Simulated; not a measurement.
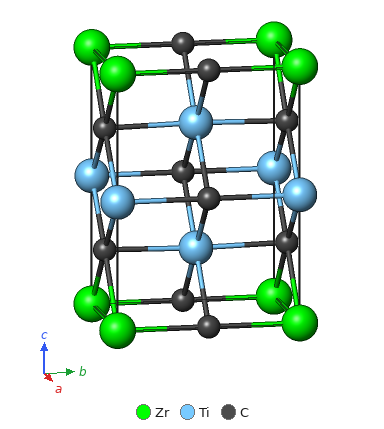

Figure: ball-and-stick view slightly off an axis. The frame is the conventional unit cell; atoms at its boundary are shown with their periodic copies. Cell: a = 3.14 Å, b = 4.45 Å, c = 6.27 Å, α = 90.00°, β = 90.00°, γ = 90.00°.

Provenance: a structure type filled with these elements by a generator (whether the compound takes this form wasn't checked). Earlier steps of the study, as a rule a relaxation of our own, may have changed the cell and positions, so they can lie some per cent off the listed ones. It was the input of a calculation with the program.

Question: Explain the picture.

Answer: Formula: ZrTi₃C₄. The atoms follow space group Pmmm (No. 47); the Bravais lattice is primitive orthorhombic. It has 8 atoms to the cell (1 Zr, 3 Ti, 4 C). Ti is linked to six C in an octahedral arrangement at about 2.2 Å. C takes three kinds of site: 2s with four Ti and two Zr in an octahedral arrangement (about 2.2 Å to Ti, 2.3 Å to Zr); 1g with six Ti in an octahedral arrangement at about 2.2 Å; 1e with four Ti and two Zr in an octahedral arrangement (about 2.2 Å to Ti, 2.2 Å to Zr). Not all metal-metal contacts are counted. The bonds build a three-dimensional framework.

Electronic-structure method: DFT PBE, scalar-relativistic, plane waves, PAW. Parameters: a kinetic-energy cutoff of 420 eV, k-grid 12×8×6, Gaussian smearing of 0.1 eV, no spin polarisation.

Question: What is the electronic character?

Answer: A metal: bands cross the Fermi level.

Question: How are the electrons shared out in a Bader analysis?

Answer: Zr +1.88 e; Ti +1.70 e; C -1.75 to -1.71 e.

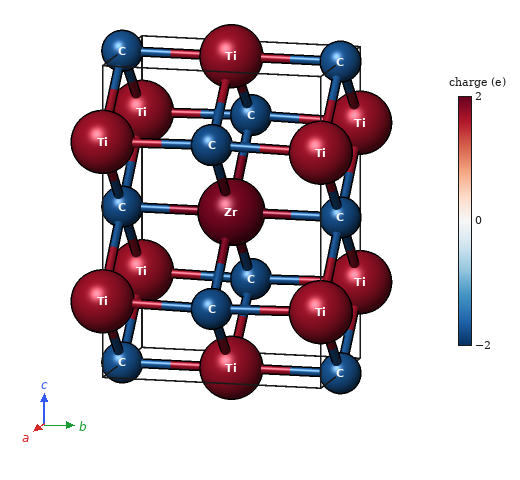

The atoms coloured by those charges. The run's cell of 8 atoms is drawn, so axes and origin can differ from the first picture.

Question: Is the structure relaxed at this level of theory?

Answer: Yes. All forces vanish to within 0.01 eV/Å. The pressure is 0.0 GPa, close to zero.
